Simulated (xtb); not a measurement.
**GFN1-xTB run of C3H11GaSi (SMILES C[Si](C)(C)[GaH2])**

What is the vertical ionisation energy of C3H11GaSi at GFN1-xTB? 

Program for the calculation: xtb 6.7.1.

13 further runs of the same task are left out: 1 that didn't finish, 12 set aside as unsound or not needed.

## 1. The structure to begin with

C3H11GaSi: 16 atoms, total charge 0, spin state singlet. SMILES: `C[Si](C)(C)[GaH2]`. The coordinates come from a PBE0-D4/def2-TZVP relaxation.

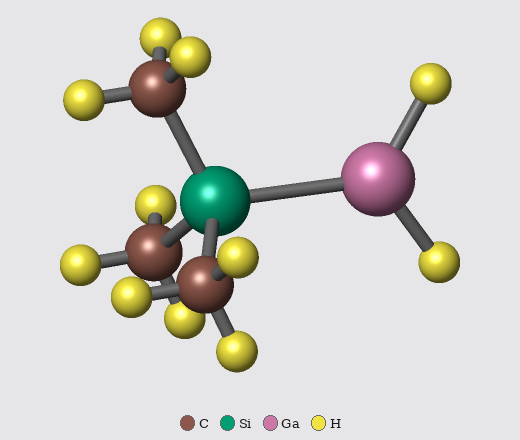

The structure, seen from a chosen angle (carbon brown, silicon teal, gallium pink, hydrogen yellow).

## 2. Energy and forces at GFN1-xTB

Contents of .CHRG:

```
0
```

Contents of .UHF:

```
0
```

Contents of mol.xyz:

```xyz
16

C     -0.64780     0.62470    -1.64530
Si    -0.01060    -0.01990     0.00580
C      1.72350     0.66240     0.28680
C      0.07690    -1.89710    -0.06240
Ga    -1.45710     0.74880     1.79080
H      0.02280     0.31860    -2.45450
H     -1.64300     0.23520    -1.87390
H     -0.70530     1.71590    -1.65100
H      2.15510     0.29720     1.22210
H      1.72230     1.75470     0.32060
H      2.38550     0.35240    -0.52800
H     -0.90820    -2.33510    -0.24170
H      0.74120    -2.22300    -0.86880
H      0.45730    -2.31090     0.87480
H     -1.78270     2.28640     1.97260
H     -2.13000    -0.21030     2.85210
```

Launch:

```bash
$ xtb mol.xyz --grad --gfn 1 --json > xtb.out 2> xtb.err
```

The log of the run:

```text
* xtb version 6.7.1
[...]
          :  # basis functions                  54          :
[...]
          :  # electrons                        30          :
[...]
          :  Hamiltonian                  GFN1-xTB          :
[...]
          :  net charge                          0          :
          :  unpaired electrons                  0          :
[...]
   *** convergence criteria satisfied after 10 iterations ***
[...]
         ::                     SUMMARY                     ::
         :::::::::::::::::::::::::::::::::::::::::::::::::::::
         :: total energy             -15.430674177659 Eh    ::
         :: gradient norm              0.031233199108 Eh/a0 ::
         :: HOMO-LUMO gap              4.111977607664 eV    ::
         ::.................................................::
         :: SCC energy               -15.625013074056 Eh    ::
         :: -> electrostatic           0.007419178028 Eh    ::
         :: repulsion energy           0.200430277783 Eh    ::
         :: dispersion energy         -0.006091381386 Eh    ::
         :: halogen bond corr.         0.000000000000 Eh    ::
         :: add. restraining           0.000000000000 Eh    ::
         :: total charge               0.000000000000 e     ::
         :::::::::::::::::::::::::::::::::::::::::::::::::::::
[...]
        15        2.0000           -0.3861768             -10.5084 (HOMO)
        16                         -0.2350644              -6.3964 (LUMO)
[...]
     #   Z sym  total        # sym  WBO       # sym  WBO       # sym  WBO
 ---------------------------------------------------------------------------
     1   6 C    3.944 --     2 Si   1.032     7 H    0.937     6 H    0.937
                             8 H    0.936
     2  14 Si   4.495 --     4 C    1.036     1 C    1.032     3 C    1.030
                             5 Ga   0.864
     3   6 C    3.945 --     2 Si   1.030     9 H    0.937    11 H    0.936
                            10 H    0.936
     4   6 C    3.943 --     2 Si   1.036    13 H    0.937    12 H    0.936
                            14 H    0.936
     5  31 Ga   2.781 --    16 H    0.868    15 H    0.868     2 Si   0.864
     6   1 H    0.997 --     1 C    0.937
     7   1 H    0.999 --     1 C    0.937
     8   1 H    0.998 --     1 C    0.936
     9   1 H    0.999 --     3 C    0.937
[...]
          | TOTAL ENERGY              -15.430674177659 Eh   |
          | GRADIENT NORM               0.031233199108 Eh/α |
          | HOMO-LUMO GAP               4.111977607664 eV   |
           -------------------------------------------------
[...]
```

Standard error:

```text
normal termination of xtb
```

Wall time 0.06 s (1 thread of AMD EPYC 7R13 (Zen 3), shared host).

## 3. The doublet cation, same level

Contents of struc.xyz:

```xyz
16

C     -0.647800     0.624700    -1.645300
Si    -0.010600    -0.019900     0.005800
C      1.723500     0.662400     0.286800
C      0.076900    -1.897100    -0.062400
Ga    -1.457100     0.748800     1.790800
H      0.022800     0.318600    -2.454500
H     -1.643000     0.235200    -1.873900
H     -0.705300     1.715900    -1.651000
H      2.155100     0.297200     1.222100
H      1.722300     1.754700     0.320600
H      2.385500     0.352400    -0.528000
H     -0.908200    -2.335100    -0.241700
H      0.741200    -2.223000    -0.868800
H      0.457300    -2.310900     0.874800
H     -1.782700     2.286400     1.972600
H     -2.130000    -0.210300     2.852100
```

Launch:

```bash
$ xtb struc.xyz -c 1 --uhf 1 --grad --gfn 1 | tee struc.out
```

The log of the run:

```text
* xtb version 6.7.1
[...]
          :  # basis functions                  54          :
[...]
          :  # electrons                        29          :
[...]
          :  Hamiltonian                  GFN1-xTB          :
[...]
          :  net charge                          1          :
          :  unpaired electrons                  1          :
[...]
   *** convergence criteria satisfied after 10 iterations ***
[...]
         ::                     SUMMARY                     ::
         :::::::::::::::::::::::::::::::::::::::::::::::::::::
         :: total energy             -14.961979118675 Eh    ::
         :: gradient norm              0.035241194615 Eh/a0 ::
         :: HOMO-LUMO gap              4.041768661512 eV    ::
         ::.................................................::
         :: SCC energy               -15.156318015071 Eh    ::
         :: -> electrostatic           0.081906935262 Eh    ::
         :: repulsion energy           0.200430277783 Eh    ::
         :: dispersion energy         -0.006091381386 Eh    ::
         :: halogen bond corr.         0.000000000000 Eh    ::
         :: add. restraining           0.000000000000 Eh    ::
         :: total charge               1.000000000008 e     ::
         :::::::::::::::::::::::::::::::::::::::::::::::::::::
[...]
        15        1.0000           -0.5523463             -15.0301 (HOMO)
        16                         -0.4038140             -10.9883 (LUMO)
[...]
     #   Z sym  total        # sym  WBO       # sym  WBO       # sym  WBO
 ---------------------------------------------------------------------------
     1   6 C    3.967 --     2 Si   1.038     7 H    0.923     8 H    0.922
                             6 H    0.910
     2  14 Si   4.297 --     4 C    1.043     1 C    1.038     3 C    1.036
                             5 Ga   0.590
     3   6 C    3.968 --     2 Si   1.036     9 H    0.923    10 H    0.922
                            11 H    0.910
     4   6 C    3.967 --     2 Si   1.043    12 H    0.922    14 H    0.921
                            13 H    0.911
     5  31 Ga   2.514 --    16 H    0.834    15 H    0.833     2 Si   0.590
     6   1 H    0.988 --     1 C    0.910
     7   1 H    0.992 --     1 C    0.923
     8   1 H    0.992 --     1 C    0.922
     9   1 H    0.992 --     3 C    0.923
[...]
          | TOTAL ENERGY              -14.961979118675 Eh   |
          | GRADIENT NORM               0.035241194615 Eh/α |
          | HOMO-LUMO GAP               4.041768661512 eV   |
           -------------------------------------------------
[...]
```

Standard error:

```text
normal termination of xtb
```

It took 0.06 s on 1 thread of AMD EPYC 7R13 (Zen 3), shared host.

## 4. What came out

Level: GFN1-xTB.

| quantity | value |
| --- | --- |
| singlet C3H11GaSi: total energy | -15.43067 Eh |
| singlet C3H11GaSi: dipole moment | 2.21 D |
| singlet C3H11GaSi: HOMO energy | -10.51 eV |
| singlet C3H11GaSi: LUMO energy | -6.40 eV |
| singlet C3H11GaSi: HOMO–LUMO gap | 4.11 eV |
| singlet C3H11GaSi: dispersion energy | -15.99 kJ/mol |
| singlet C3H11GaSi: largest force on an atom | 1.256 eV/Å |
| doublet cation: total energy | -14.96198 Eh |
| doublet cation: HOMO energy (partly filled) | -15.03 eV |
| doublet cation: LUMO energy | -10.99 eV |
| doublet cation: dispersion energy | -15.99 kJ/mol |
| doublet cation: largest force on an atom | 1.263 eV/Å |
| vertical ionisation energy (to the doublet cation) | 12.754 eV |

In words: Removing an electron at fixed nuclei costs 12.75 eV (294 kcal/mol). The largest force (singlet C3H11GaSi) is 1.26 eV/Å: the shape isn't a stationary point for this species at this level. No empirical shift is applied, and without it xTB methods put this difference several eV too high.
